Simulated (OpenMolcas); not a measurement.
# [AlH3]− (SMILES [AlH3-]): levels of theory compared

We compute a comparison of 3 runs (UHF/3-21G, ROMP2/3-21G, ROCCSD(T)/3-21G) of [AlH3]−. 

The calculation is run with OpenMolcas 26.06.

1 further run of the same task is left out (set aside as unsound or not needed).

**1. The structure to begin with**

[AlH3]−: 4 atoms, total charge -1, spin state doublet. SMILES: `[AlH3-]`. The Al1–H3 distance was set to 2.528 Å, away from the relaxed value. At this shape a bond of the SMILES string is far longer than usual.

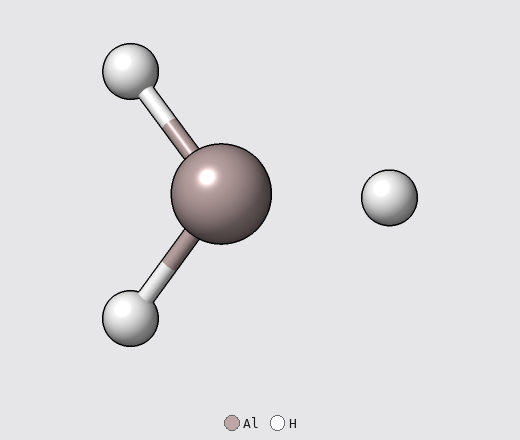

Viewed from a chosen angle; aluminium light grey, hydrogen white.

**2. The energy at UHF/3-21G (run 1)**

File job.inp:

```
&GATEWAY
  BasLib
  $CurrDir
  Coord
  4
  angstrom
  Al       0.433478       1.024968      -0.486144
  H        1.066458       1.323688       1.045556
  H       -1.350110      -0.683860       0.050500
  H        1.633788       0.044058      -1.146574
  Basis
  3-21G
  Group
  NoSym

&SEWARD

&SCF
  UHF
  Charge
  -1
  Spin
  2
  Thresholds
  1e-10 1e-07 1e-07 1e-05
  PrOrbitals
  1 1
```

The basis set 3-21G is read from a file made from the Basis Set Exchange's data (not shown).

On the command line:

```
$ export MOLCAS_MEM=1860
$ pymolcas job.inp > job.log
```

Standard output:

```text
--- Start Module: gateway ---
[...]
--- Stop Module: gateway /rc=_RC_ALL_IS_WELL_ ---
--- Start Module: seward ---
[...]
      Basis functions           19
--- Stop Module: seward /rc=_RC_ALL_IS_WELL_ ---
--- Start Module: scf ---
[...]
       Convergence after  22 Iterations
[...]
::    Total SCF energy                               -242.2146360519
[...]
      Total spin, S                                     0.5101814776
[...]
      Total electronic charge=   17.000000
      Total            charge=   -1.000000
[...]
      Dipole Moment (debye):
      Origin of the operator (angstrom)=    0.4351    0.9447   -0.4389
                   X=  1.7425E+00               Y=  3.5486E+00               Z= -1.6186E+00           Total=  4.2719E+00
      Center of Charge (angstrom)
[...]
--- Stop Module: scf /rc=_RC_ALL_IS_WELL_ ---
[...]
```

Run time: 2 s. Hardware: 1 thread of Arm Neoverse V1, shared host; peak memory 0.37 GiB.

**3. The energy at ROMP2/3-21G (run 2)**

File job.inp:

```
&GATEWAY
BASLIB=$CurrDir
COORD
4
angstrom
Al       0.433478       1.024968      -0.486144
H        1.066458       1.323688       1.045556
H       -1.350110      -0.683860       0.050500
H        1.633788       0.044058      -1.146574
BASIS=3-21G
GROUP=NoSym
&SEWARD
&SCF
UHF
CHARGE=-1
SPIN=2
THRESHOLDS=1e-10 1e-07 1e-07 1e-05
PRORBITALS=1 1
&RASSCF
FILEORB=$Project.UnaOrb
SPIN=2
NACTEL=1 0 0
INACTIVE=8
RAS2=1
OUTORBITALS=Canonical
ORBLISTING=Nothing
&CASPT2
IPEA=0.0
FROZEN=5
```

The basis set 3-21G is read from a file made from the Basis Set Exchange's data (not shown).

On the command line:

```
$ export MOLCAS_MEM=1860
$ pymolcas job.inp > job.log
```

Standard output:

```text
--- Start Module: gateway ---
[...]
--- Stop Module: gateway /rc=_RC_ALL_IS_WELL_ ---
[...]
      Basis functions           19
[...]
       Convergence after  22 Iterations
[...]
::    Total SCF energy                               -242.2146360519
[...]
      Total spin, S                                     0.5101814776
[...]
--- Start Module: rasscf ---
[...]
      Number of active orbitals                  1
[...]
      Spin quantum number                      0.5
[...]
      Active orbitals                            1
[...]
      Number of CSFs                             1
[...]
      Number of root(s) required                 1
[...]
      Convergence after 12 iterations
[...]
      printout of CI-coefficients larger than  0.05 for root  1
      energy=    -242.214221
      conf/sym  1     Coeff  Weight
             1  u   1.00000 1.00000
      Natural orbitals and occupation numbers for root  1
      sym 1:   1.000000
      ************************************************************************************************************************
      *                                                    Final results                                                     *
[...]
::    RASSCF root number  1 Total energy:   -242.21422134
[...]
      Total electronic charge=   17.000000
      Total            charge=   -1.000000
[...]
      Dipole Moment (debye):
      Origin of the operator (angstrom)=    0.4351    0.9447   -0.4389
                   X=  1.7254E+00               Y=  3.6602E+00               Z= -1.6883E+00           Total=  4.3845E+00
      Center of Charge (angstrom)
[...]
--- Stop Module: rasscf /rc=_RC_ALL_IS_WELL_ ---
--- Start Module: caspt2 ---
[...]
 ###    WARNING: User changed nr of frozen orbitals.                         ###
 ###############################################################################
[...]
      E2 (Variational):          -0.0483684464
      Total energy:            -242.2625897866
[...]
      Reference weight:           0.96617
[...]
::    CASPT2 Root  1     Total energy:   -242.26258979
[...]
--- Stop Module: caspt2 /rc=_RC_ALL_IS_WELL_ ---
[...]
```

It took 2.8 s on 1 thread of Arm Neoverse V1, shared host; peak memory 0.37 GiB.

**4. The energy at ROCCSD(T)/3-21G (run 3)**

File job.inp:

```
&GATEWAY
 BASLIB=$CurrDir
 COORD
 4
 angstrom
 Al       0.433478       1.024968      -0.486144
 H        1.066458       1.323688       1.045556
 H       -1.350110      -0.683860       0.050500
 H        1.633788       0.044058      -1.146574
 BASIS=3-21G
 GROUP=NoSym

&SEWARD

&SCF
 UHF
 CHARGE=-1
 SPIN=2
 THRESHOLDS=1e-10 1e-07 1e-07 1e-05
 PRORBITALS=1 1

&RASSCF
 FILEORB=$Project.UnaOrb
 SPIN=2
 NACTEL=1 0 0
 INACTIVE=8
 RAS2=1
 OUTORBITALS=Canonical
 ORBLISTING=Nothing

&MOTRA
 JOBIPH
 FROZEN=5

&CCSDT
 CCT
 TRIPLES=3
 ITERATIONS=80
 ACCURACY=1e-08
 EXTRAPOLATION=5 4
```

The basis set 3-21G is read from a file made from the Basis Set Exchange's data (not shown).

On the command line:

```
$ export MOLCAS_MEM=1860
$ pymolcas job.inp > job.log
```

Standard output:

```text
--- Start Module: gateway ---
[...]
--- Stop Module: gateway /rc=_RC_ALL_IS_WELL_ ---
[...]
      Basis functions           19
[...]
       Convergence after  22 Iterations
[...]
::    Total SCF energy                               -242.2146360519
[...]
      Total spin, S                                     0.5101814776
[...]
      Number of active orbitals                  1
[...]
      Spin quantum number                      0.5
[...]
      Active orbitals                            1
[...]
      Number of CSFs                             1
[...]
      Number of root(s) required                 1
[...]
      Convergence after 12 iterations
[...]
      printout of CI-coefficients larger than  0.05 for root  1
      energy=    -242.214221
      conf/sym  1     Coeff  Weight
             1  u   1.00000 1.00000
      Natural orbitals and occupation numbers for root  1
      sym 1:   1.000000
      ************************************************************************************************************************
      *                                                    Final results                                                     *
[...]
::    RASSCF root number  1 Total energy:   -242.21422134
[...]
      Total electronic charge=   17.000000
      Total            charge=   -1.000000
[...]
      Dipole Moment (debye):
      Origin of the operator (angstrom)=    0.4351    0.9447   -0.4389
                   X=  1.7254E+00               Y=  3.6602E+00               Z= -1.6883E+00           Total=  4.3845E+00
      Center of Charge (angstrom)
[...]
--- Start Module: motra ---
[...]
      *** WARNING: Default frozen orbitals is overwritten by user input.
      *** Default values:   2
[...]
--- Stop Module: motra /rc=_RC_ALL_IS_WELL_ ---
--- Start Module: ccsdt ---
[...]
      Convergence after                    19  Iterations
      Total energy (diff) :    -242.28611532      -0.00000000
[...]
 METHOD                       : CCSD+T(CCSD)+<T3(1)WT1>+<T3(1)UT2> = CCSD(T)
[...]
       CCSD     =      -242.2861153233177
[...]
--- Stop Module: ccsdt /rc=_RC_ALL_IS_WELL_ ---
[...]
```

Run time: 2.9 s. Hardware: 1 thread of Arm Neoverse V1, shared host; peak memory 0.37 GiB.

**5. All runs side by side**

```tsv
run	level	frozen core orbitals	cc max iter	energy (Eh)	wall time
1	UHF/3-21G	–	–	-242.214636	2 s
2	ROMP2/3-21G	5	–	-242.262590	2.8 s
3	ROCCSD(T)/3-21G	5	80	-242.287490	2.9 s
```

**6. What came out**

| quantity | value |
| --- | --- |
| run 3: total energy | -242.28749 Eh |
| run 3: (T) correction | -1.37 mEh |

All runs together took 7.8 s, the longest 2.9 s.
